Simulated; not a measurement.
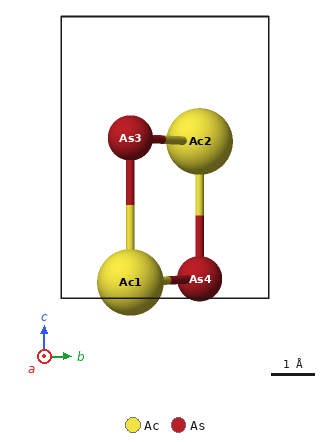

The structure as given in the input (ball-and-stick view of the cell of the calculation, along the a axis; atoms are numbered from 1 in the order of the input). Near neighbours in the crystal (not all of them lie inside the picture): Ac has 5 As at 3.21 to 3.38 Å; As has 5 Ac at 3.21 to 3.38 Å.

## Geometry relaxation, with input and output: AcAs

- system: AcAs (P6₃mc, 4 atoms in the cell)
- method: DFT PBEsol, scalar-relativistic, plane waves, PAW, no spin polarisation

The structure was built on a prototype by a generator; it need not be a known phase. It belongs to a series of runs on one base structure; here: volume 44.923 Å³/atom. Figures and captions count atoms from 1; the log counts them from 0 in places.

**The program's output**
```
Engine: dft, aarch64-unknown-linux-gnu
Pseudopotentials: kind: paw
Pseudopotential: Ac, paw, valence charge 21, recommended cutoff 590 eV (normal), Ac.paw
Pseudopotential: As, paw, valence charge 15, recommended cutoff 420 eV (normal), As.paw
Functional definition: PBEsol
  exchange = pbesol_x
  correlation = pbesol_c
Crystal: 4 atoms, lattice volume = 179.694 Å³
Basis set: ecut = 600 eV, 6039 PW (Γ), exchange–correlation on 108×108×120 points (8 copies of the dense FFT grid, shifted against one another)
Bands: 44, of which v1, the nominal top of the filled ones, is band 36 counted from 1 (35 counted from 0)
Symmetry: 12 space group operations
Space group: P63mc (ITA 186), of the structure as read, at distance tolerance 5.6e-5 Å
k-points: 8 of 32
Non-local potential: Ac, projectors of the file, l = 0: 3, l = 1: 3, l = 2: 3, l = 3: 3
Non-local potential: As, projectors of the file, l = 0: 2, l = 1: 2, l = 2: 3, l = 3: 1
PAW form: soft (Blöchl's): semilocal exchange-correlation on the pseudo side does not see the compensation charge
PAW frozen core: Ac, regenerated for the run's functional, and the local potential with it (the file was generated under x = pbe(κ = 0.804, μ = 0.2195149727645171), c = pbe(β = 0.06672455060314922))
PAW frozen core: As, regenerated for the run's functional, and the local potential with it (the file was generated under x = pbe(κ = 0.804, μ = 0.2195149727645171), c = pbe(β = 0.06672455060314922))
PAW one-centre angular grid: Ac, 590 points (default); XC on 64 Gauss nodes
PAW one-centre angular grid: As, 590 points (default); XC on 64 Gauss nodes
Initial density: superposition of atomic densities (chi_scale 0.1, normalization cell, long waves kept (reshape's long-wave potential 0.00 eV rms))
Initial wavefunctions: pseudopotential atomic-orbital guess
Functional: x = pbesol(κ = 0.804, μ = 0.12345679012345678), c = pbesol(β = 0.046)
SCF iter   1: F=—  HF=-41348.434488 eV  |F-HF|=—  |Δ(HF+E_count)|=         —  Δρ=3.79e-2  dr2=4.01e0  ethr=3.10e-3  ⟨swp⟩=13.5  Hψ=1962  notcnv=0
preconditioner: auto → Resta (q_TF=auto, 2.343 Å⁻¹)  ε∞=5.0  [insulator: Δε(μ)=0.320 eV  Ē_g=5.521 eV  σ=0.050 eV  W_gap=1.00  n_scr=40 (ndim 8)  ℏωp=11.1 eV  f_vac=0.093  D(μ)=0.00/eV (n_scr^D=0)  ε∞_Penn≈5.0]
SCF iter   2: F=—  HF=-41347.284684 eV  |F-HF|=—  |Δ(HF+E_count)|=    1.15e0  Δρ=1.87e-2  dr2=9.23e-1  ethr=3.10e-3  ⟨swp⟩=5.5  Hψ=808  notcnv=0  defer=19
SCF iter   3: F=—  HF=-41346.975097 eV  |F-HF|=—  |Δ(HF+E_count)|=   3.10e-1  Δρ=7.20e-3  dr2=1.61e-1  ethr=1.28e-3  ⟨swp⟩=4.1  Hψ=630  notcnv=0  defer=19
SCF iter   4: F=—  HF=-41346.932879 eV  |F-HF|=—  |Δ(HF+E_count)|=   4.22e-2  Δρ=2.02e-3  dr2=2.65e-2  ethr=2.24e-4  ⟨swp⟩=3.9  Hψ=628  notcnv=0  defer=19
SCF iter   5: F=—  HF=-41346.931993 eV  |F-HF|=—  |Δ(HF+E_count)|=   8.86e-4  Δρ=9.97e-4  dr2=4.06e-3  ethr=3.69e-5  ⟨swp⟩=2.5  Hψ=481  notcnv=0  defer=19
SCF iter   6: F=—  HF=-41346.934073 eV  |F-HF|=—  |Δ(HF+E_count)|=   2.08e-3  Δρ=2.32e-4  dr2=1.73e-4  ethr=5.63e-6  ⟨swp⟩=2.0  Hψ=399  notcnv=0  defer=19
SCF iter   7: F=—  HF=-41346.934391 eV  |F-HF|=—  |Δ(HF+E_count)|=   3.18e-4  Δρ=5.96e-5  dr2=4.63e-6  ethr=2.40e-7  ⟨swp⟩=2.0  Hψ=536  notcnv=0  defer=19
SCF iter   8: F=—  HF=-41346.934384 eV  |F-HF|=—  |Δ(HF+E_count)|=   7.58e-6  Δρ=1.90e-5  dr2=4.46e-7  ethr=6.43e-9  ⟨swp⟩=2.0  Hψ=604  notcnv=0  defer=19
SCF iter   9: F=-41346.934384 eV  HF=-41346.934384 eV  |F-HF|=3.99e-8  |Δ(HF+E_count)|=   8.36e-7  Δρ=4.44e-6  dr2=3.56e-8  ethr=1.39e-10  ⟨swp⟩=18.9  Hψ=2261  notcnv=0
SCF 1 converged in 9 iterations: F = -41346.934384 eV  dr2 = 3.56e-8
  greatest PAW one-centre occupation: 0.999 electrons in one spin orbital (limit 2), on the As atom at site 2 (counted from 0), in its partial waves of l = 2
relax step   1: F+E_penalty+E_count = -41346.93438440 eV  Δ(F+E_penalty+E_count) = +0.000e0 eV  max|allowed force component| = 6.411e-2 eV/Å  Δτ_max = 0.0000 Å  P = -5.047 GPa  Ω = 179.694 Å³  fix = [volume]  reactions: volume -5.047 GPa  (9 SCF iters, dr2 threshold 1.00e-7 eV, accepted)
Basis set: ecut = 600 eV, 6063 PW (Γ), exchange–correlation on 108×108×120 points (8 copies of the dense FFT grid, shifted against one another)
Initial density: handed on by an earlier stage of this run
Initial wavefunctions: those handed on with the density
iter 1 solved again at ethr=1.43e-6 eV; its pass at ethr=3.10e-3 eV (dr2=1.03e-3 eV) is discarded
SCF iter   1: F=—  HF=-41346.937596 eV  |F-HF|=—  |Δ(HF+E_count)|=         —  Δρ=8.13e-4  dr2=1.31e-3  ethr=1.43e-6  ⟨swp⟩=3.1  Hψ=2186  notcnv=0
preconditioner: auto → Resta (q_TF=auto, 2.343 Å⁻¹)  ε∞=2.7  [insulator: Δε(μ)=0.627 eV  Ē_g=11.094 eV  σ=0.050 eV  W_gap=1.00  n_scr=40 (ndim 8)  ℏωp=14.7 eV  f_vac=0.177  D(μ)=0.00/eV (n_scr^D=0)  ε∞_Penn≈2.7]
SCF iter   2: F=—  HF=-41346.937243 eV  |F-HF|=—  |Δ(HF+E_count)|=   3.52e-4  Δρ=4.01e-4  dr2=2.82e-4  ethr=1.43e-6  ⟨swp⟩=2.0  Hψ=448  notcnv=0
SCF iter   3: F=—  HF=-41346.937160 eV  |F-HF|=—  |Δ(HF+E_count)|=   8.36e-5  Δρ=6.85e-5  dr2=8.71e-6  ethr=3.91e-7  ⟨swp⟩=2.0  Hψ=458  notcnv=0
SCF iter   4: F=—  HF=-41346.937129 eV  |F-HF|=—  |Δ(HF+E_count)|=   3.03e-5  Δρ=1.69e-5  dr2=5.77e-7  ethr=1.21e-8  ⟨swp⟩=2.0  Hψ=640  notcnv=0
SCF iter   5: F=-41346.937129 eV  HF=-41346.937130 eV  |F-HF|=9.77e-8  |Δ(HF+E_count)|=   2.15e-7  Δρ=5.19e-6  dr2=7.78e-8  ethr=3.57e-10  ⟨swp⟩=10.1  Hψ=1718  notcnv=0
SCF 2 converged in 5 iterations: F = -41346.937129 eV  dr2 = 7.78e-8
  greatest PAW one-centre occupation: 0.999 electrons in one spin orbital (limit 2), on the As atom at site 3 (counted from 0), in its partial waves of l = 2
relax step   2: F+E_penalty+E_count = -41346.93712948 eV  Δ(F+E_penalty+E_count) = -2.745e-3 eV  max|allowed force component| = 3.650e-2 eV/Å  Δτ_max = 0.0092 Å  P = -5.097 GPa  Ω = 179.694 Å³  energy of the carried Pulay correction = -4.717e-19 eV  fix = [volume]  reactions: volume -5.097 GPa  (5 SCF iters, dr2 threshold 2.57e-7 eV, accepted)
Initial wavefunctions: pseudopotential atomic-orbital guess (no wavefunctions were taken with the density)
iter 1 solved again at ethr=4.98e-8 eV; its pass at ethr=3.10e-3 eV (dr2=3.59e-5 eV) is discarded
SCF iter   1: F=—  HF=-41346.937125 eV  |F-HF|=—  |Δ(HF+E_count)|=         —  Δρ=2.57e-5  dr2=1.06e-7  ethr=4.98e-8  ⟨swp⟩=4.8  Hψ=2936  notcnv=0
preconditioner: auto → Resta (q_TF=auto, 2.343 Å⁻¹)  ε∞=2.7  [insulator: Δε(μ)=0.632 eV  Ē_g=11.094 eV  σ=0.050 eV  W_gap=1.00  n_scr=40 (ndim 8)  ℏωp=14.7 eV  f_vac=0.177  D(μ)=0.00/eV (n_scr^D=0)  ε∞_Penn≈2.7]
SCF iter   2: F=—  HF=-41346.937126 eV  |F-HF|=—  |Δ(HF+E_count)|=   1.44e-6  Δρ=1.29e-5  dr2=2.00e-8  ethr=1.48e-10  ⟨swp⟩=2.9  Hψ=678  notcnv=0
SCF iter   3: F=—  HF=-41346.937131 eV  |F-HF|=—  |Δ(HF+E_count)|=   4.88e-6  Δρ=6.60e-6  dr2=7.91e-9  ethr=2.77e-11  ⟨swp⟩=2.0  Hψ=397  notcnv=0
SCF iter   4: F=-41346.937133 eV  HF=-41346.937133 eV  |F-HF|=3.29e-7  |Δ(HF+E_count)|=   1.36e-6  Δρ=2.92e-6  dr2=1.56e-9  ethr=3.56e-12  ⟨swp⟩=8.2  Hψ=1739  notcnv=0
SCF 3 converged in 4 iterations: F = -41346.937133 eV  dr2 = 1.56e-9
relax step   3: F+E_penalty+E_count = -41346.93713285 eV  Δ(F+E_penalty+E_count) = -3.368e-6 eV  max|allowed force component| = 3.655e-2 eV/Å  Δτ_max = 0.0000 Å  P = -5.097 GPa  Ω = 179.694 Å³  fix = [volume]  reactions: volume -5.097 GPa  stress off target by 3.19e-2 GPa on what of the cell is left free  SCF on the basis re-selected at this cell (its energy is not comparable with the rows above)  (4 SCF iters)
```

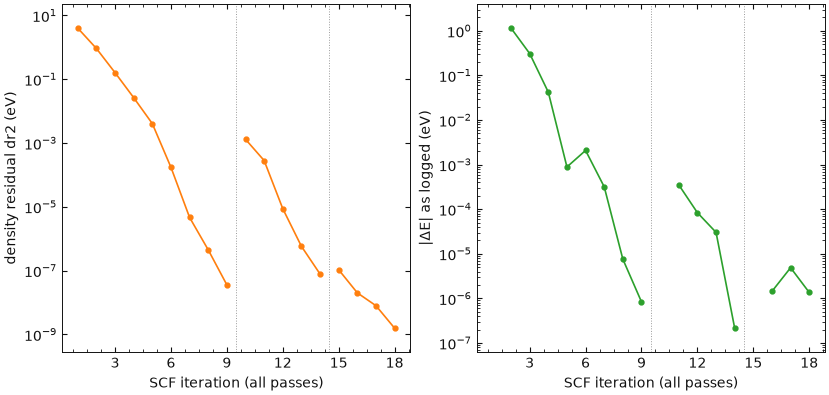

Convergence of the self-consistent field: density residual dr2 and size of the energy change against the SCF iteration. The dotted lines part the SCF passes of the relaxation: geometry steps, rejected trials and re-solves on a re-selected basis. The passes take 9, 5 and 4 iterations.

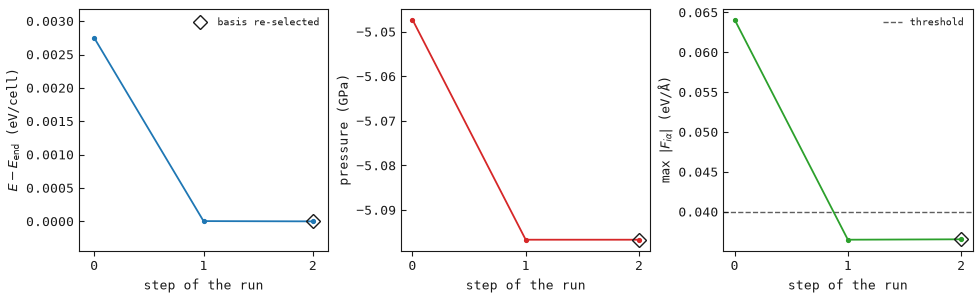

Progress of the relaxation, step by step (the first geometry is step 0 here and step 1 in the log). The largest moves relative to the cell, 0.009 Å, are those of Ac1, Ac2, As3 and As4. Largest moves by element: Ac 0.009 Å, As 0.009 Å. Among the contacts that change: Ac1–As3 3.213 → 3.243 Å, Ac1–As4 3.240 → 3.234 Å. The space group stays P6_3mc (No. 186). After 1 geometry step the energy has fallen by 2.7 meV per cell of the calculation. The largest force component goes from 0.064 to 0.037 eV/Å. The pressure goes from −5.05 to −5.10 GPa. A last SCF at the same geometry on a re-selected plane-wave basis shifts the energy by next to nothing (0.0 meV per cell of the calculation). (Atoms are counted from 1 in the order of the input.)

```
basis re-selected at this cell: Δ(F+E_penalty+E_count) = -3.368e-6 eV, ΔP = +0.000 GPa vs the last step (what re-selecting the basis moved, of the pressure what is left beyond the Pulay correction that the steps carried, after the strain that the cell walked since its last selection, with what the two solves' SCF thresholds leave and, on support functions, any second-order correction that the steps lacked; it is no measure of the basis error at this ecutwfc). This SCF's stress stands 3.19e-2 GPa from its target on what of the cell is left free (relax.cell.stress_tol is 4.00e-1 GPa) and its largest allowed force component is 3.65e-2 eV/Å (relax.f_tol is 4.00e-2 eV/Å): within both
SCF converged after 4 iterations
Free energy (F): -41346.937133 eV
Harris-Foulkes:  -41346.937133 eV  (|F-HF|=3.29e-7)
Internal energy: -41346.937133 eV  (E = F + TS)
E sigma→0 (E₀):  -41346.937133 eV
Fermi energy:    7.549013 eV
--- Per-component energies (eV) ---
  E_band       = -2021.390640
  E_kinetic    = 991.655376
  E_local      = -12384.610546  (includes V_loc(G=0)·N_el)
  E_nonlocal   = -69.675367
  E_hartree    = 5227.685441
  E_xc         = -1380.679091
  E_vxc        = -600.472651  (∫ρ·V_xc dr)
  E_paw        = -26544.548941  (= ΣΔE_a)
  E_vpaw       = -413.659720  (= ΣTr[D̂ρ^β])
  E_aug_tail   = 0.001320  (compensation charges beyond the density's cutoff)
  E_ewald      = -7189.173799
  E_core_change = 2.408475  (= ΣΔE_core)
  E_smearing   = -0.000000  (= −TS)
  E_closure    = -0.000000  (closes the sum)
  Σ components = -41346.937133   (vs F -41346.937133, Δ=0.00e0)
--- Forces (eV/Å), atoms counted from 1 ---
  atom   1  Ac     0.00000000    -0.00000000     0.03654284
  atom   2  Ac    -0.00000000     0.00000000     0.03654284
  atom   3  As     0.00000000    -0.00000000    -0.03655306
  atom   4  As    -0.00000000     0.00000000    -0.03655306
  max |Σ_I F_I| component: 2.04e-5 eV/Å
--- Stress (GPa, compression-positive) ---
       -5.112610      -0.000000      -0.000000
       -0.000000      -5.112610       0.000000
       -0.000000       0.000000      -5.064750
  P = ⅓ Tr σ = -5.0967 GPa (-50.967 kbar)
--- Band table (eV; the first three rows and the last of 8) ---
  k-point 0: bands = ["-67.3012", "-67.3012", "-67.3012", "-67.3012", "-67.2948", "-67.2948", "-67.2948", "-67.2948", "-67.2800", "-67.2800", "-28.0955", "-28.0844", "-26.7262", "-26.7262", "-26.7262", "-26.7262", "-26.7225", "-26.7203", "-26.7165", "-26.7165", "-26.7163", "-26.7163", "-7.8732", "-7.7819", "-7.7819", "-7.6784", "-7.6784", "-7.5992", "-2.2191", "-1.9183", "5.9051", "5.9051", "5.9536", "5.9536", "6.3892", "7.2366", "8.1183", "8.6634", "8.6634", "9.9163", "10.2892", "10.5153", "10.5153", "11.7060"]
  k-point 1: bands = ["-67.3012", "-67.3012", "-67.3012", "-67.3012", "-67.2948", "-67.2948", "-67.2948", "-67.2948", "-67.2800", "-67.2800", "-28.0894", "-28.0894", "-26.7262", "-26.7262", "-26.7262", "-26.7262", "-26.7220", "-26.7220", "-26.7164", "-26.7164", "-26.7164", "-26.7164", "-7.7760", "-7.7760", "-7.7300", "-7.7300", "-7.7300", "-7.7300", "-1.8061", "-1.8061", "5.2994", "5.2994", "5.7703", "5.7703", "5.7703", "5.7703", "9.0969", "9.0969", "10.3409", "10.3409", "10.3409", "10.3409", "11.7143", "11.7143"]
  k-point 2: bands = ["-67.3012", "-67.3012", "-67.3012", "-67.3012", "-67.2948", "-67.2948", "-67.2948", "-67.2948", "-67.2800", "-67.2800", "-28.0939", "-28.0856", "-26.7262", "-26.7262", "-26.7259", "-26.7258", "-26.7224", "-26.7207", "-26.7165", "-26.7165", "-26.7163", "-26.7163", "-7.8399", "-7.8209", "-7.7986", "-7.7386", "-7.6767", "-7.6326", "-2.0251", "-1.8008", "5.5289", "5.8141", "6.1573", "6.3028", "6.3666", "6.8577", "8.4017", "8.9477", "9.3710", "10.0803", "10.2005", "10.5451", "11.0312", "11.0782"]
  k-point 7: bands = ["-67.3012", "-67.3012", "-67.3012", "-67.3012", "-67.2948", "-67.2948", "-67.2948", "-67.2948", "-67.2800", "-67.2800", "-28.0890", "-28.0890", "-26.7262", "-26.7262", "-26.7255", "-26.7255", "-26.7225", "-26.7225", "-26.7164", "-26.7164", "-26.7164", "-26.7164", "-7.9528", "-7.9528", "-7.7559", "-7.7559", "-7.6241", "-7.6241", "-1.5001", "-1.5001", "4.7548", "4.7548", "6.0421", "6.0421", "6.3134", "6.3134", "9.0231", "9.0231", "10.0887", "10.0887", "10.7997", "10.7997", "11.1261", "11.1261"]
--- Relaxed structure (2 steps of the walk, 2 accepted, 1 SCFs on fresh bases) ---
  F+E_penalty+E_count = -41346.93713285 eV   max|allowed force component| = 3.655e-2 eV/Å   (the final SCF, on the basis selected at the relaxed cell)
  cell:  # Å, volume = 179.6936 Å³
    - [5.600214212975682, 7.873181643679753e-11, 1.595512466011641e-35]
    - [-2.800107106556025, 4.849927775032251, -9.704755239781545e-36]
    - [1.875196067364188e-35, -2.343995084205235e-36, 6.615959168528071]
  atoms:
    - { symbol: Ac, position: [0.6666666666666666, 0.3333333333333333, 0.057676908664568816] }
    - { symbol: Ac, position: [0.3333333333333333, 0.6666666666666666, 0.5576769086645688] }
    - { symbol: As, position: [0.6666666666666666, 0.3333333333333333, 0.5675230913354312] }
    - { symbol: As, position: [0.3333333333333333, 0.6666666666666666, 0.06752309133543118] }
```

**Trajectory as extended XYZ (Å, eV, eV/Å), 3 frames, from step=1 to step=3**
```
4
Lattice="5.6099 0.0000 0.0000 -2.8049 4.8583 0.0000 0.0000 0.0000 6.5932" Properties=species:S:1:pos:R:3:forces:R:3 step=1 energy=-41346.93438 pressure_GPa=-5.05
Ac    2.8049    1.6194    0.3711    0.0000   0.0000   0.0641
Ac    0.0000    3.2389    3.6677    0.0000   0.0000   0.0641
As    2.8049    1.6194    3.7510    0.0000   0.0000  -0.0641
As    0.0000    3.2389    0.4544    0.0000   0.0000  -0.0641
4
Lattice="5.6002 0.0000 0.0000 -2.8001 4.8499 0.0000 0.0000 0.0000 6.6160" Properties=species:S:1:pos:R:3:forces:R:3 step=2 energy=-41346.93713 pressure_GPa=-5.10
Ac    2.8001    1.6166    0.3816    0.0000   0.0000   0.0365
Ac    0.0000    3.2333    3.6896    0.0000   0.0000   0.0365
As    2.8001    1.6166    3.7547    0.0000   0.0000  -0.0365
As    0.0000    3.2333    0.4467    0.0000   0.0000  -0.0365
4
Lattice="5.6002 0.0000 0.0000 -2.8001 4.8499 0.0000 0.0000 0.0000 6.6160" Properties=species:S:1:pos:R:3:forces:R:3 step=3 energy=-41346.93713 pressure_GPa=-5.10
Ac    2.8001    1.6166    0.3816    0.0000   0.0000   0.0365
Ac    0.0000    3.2333    3.6896    0.0000   0.0000   0.0365
As    2.8001    1.6166    3.7547    0.0000   0.0000  -0.0366
As    0.0000    3.2333    0.4467    0.0000   0.0000  -0.0366
```

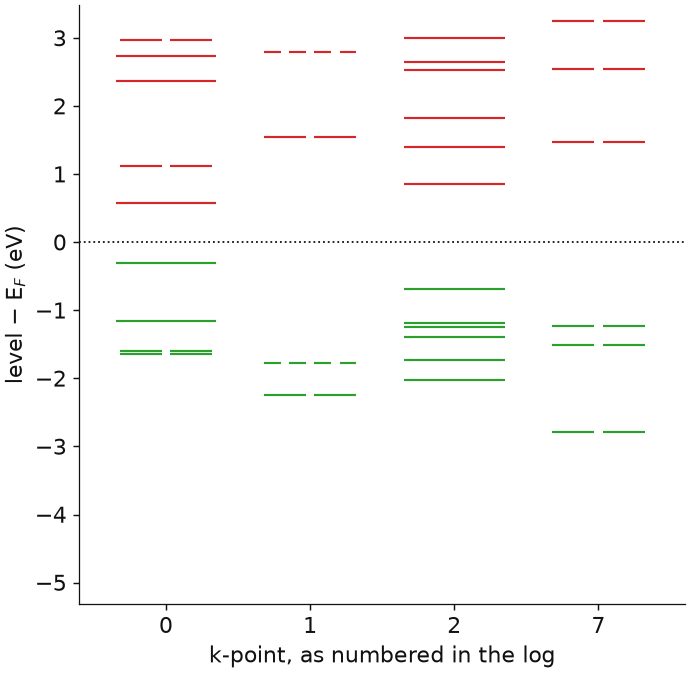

Kohn–Sham levels near the Fermi level (dotted) at the few k-points that the log prints; levels within 0.02 eV of each other stand side by side. Among these points the highest filled and lowest empty levels are 0.88 eV apart; the gap on the full mesh, 0.63 eV, has an edge at a point that isn't printed.

This output came from the following input.

**Input file**
```yaml
crystal:
  lattice:
    - [5.6098580367, 1.0e-10, 0.0]
    - [-2.8049290184, 4.8582795714, 0.0]
    - [0.0, 0.0, 6.5932319258]
  atoms:
    - { symbol: Ac, position: [0.6666666667, 0.3333333333, 0.0562874974] }
    - { symbol: Ac, position: [0.3333333333, 0.6666666667, 0.5562874974] }
    - { symbol: As, position: [0.6666666667, 0.3333333333, 0.5689125026] }
    - { symbol: As, position: [0.3333333333, 0.6666666667, 0.0689125026] }
basis:
  ecutwfc: 600
  ecutrho_ratio: 5
kpoints:
  mp_grid: { grid: [4, 4, 2] }
hamiltonian:
  xc: pbesol
scf:
  occupations: { method: gaussian, width: 0.05 }
output:
  forces: true
  stress: true
  eigenvalues: true
relax:
  f_tol: 0.04
  max_steps: 40
  cell: { stress_tol: 0.4, fix: [volume] }
```

Launched with:
```bash
dft run input.yaml --threads 4 --pin off --max-ram 8192MiB --backend cpu --events-out ev --progress --plain --runs-dir out
```

**Summary**

```json
{"quantity": "outcome", "value": "converged"}
{"quantity": "space group (tolerance 0.01 Å)", "value": "P6₃mc (186)"}
{"quantity": "electrons treated", "value": "72"}
{"quantity": "free energy", "value": "−41346.9371 eV"}
{"quantity": "Fermi energy", "value": "7.549 eV"}
{"quantity": "gap on the k-point mesh", "value": "0.63 eV"}
{"quantity": "pressure", "value": "−5.10 GPa"}
{"quantity": "final volume", "value": "179.69 Å³"}
{"quantity": "largest force (length of the vector) at the end", "value": "0.037 eV/Å"}
{"quantity": "final cell", "value": "a = 5.600 Å, b = 5.600 Å, c = 6.616 Å, α = 90.00°, β = 90.00°, γ = 120.00°"}
{"quantity": "hardware", "value": "4 threads of Arm Neoverse V1, 24 GiB of memory available, shared host"}
{"quantity": "wall time", "value": "15 s (CPU time 56 s)"}
{"quantity": "peak memory", "value": "0.92 GiB"}
```

Spin–orbit coupling is left out, which matters for Ac. The cell is under a tension of 5.1 GPa at this level, so it is not at its equilibrium volume.
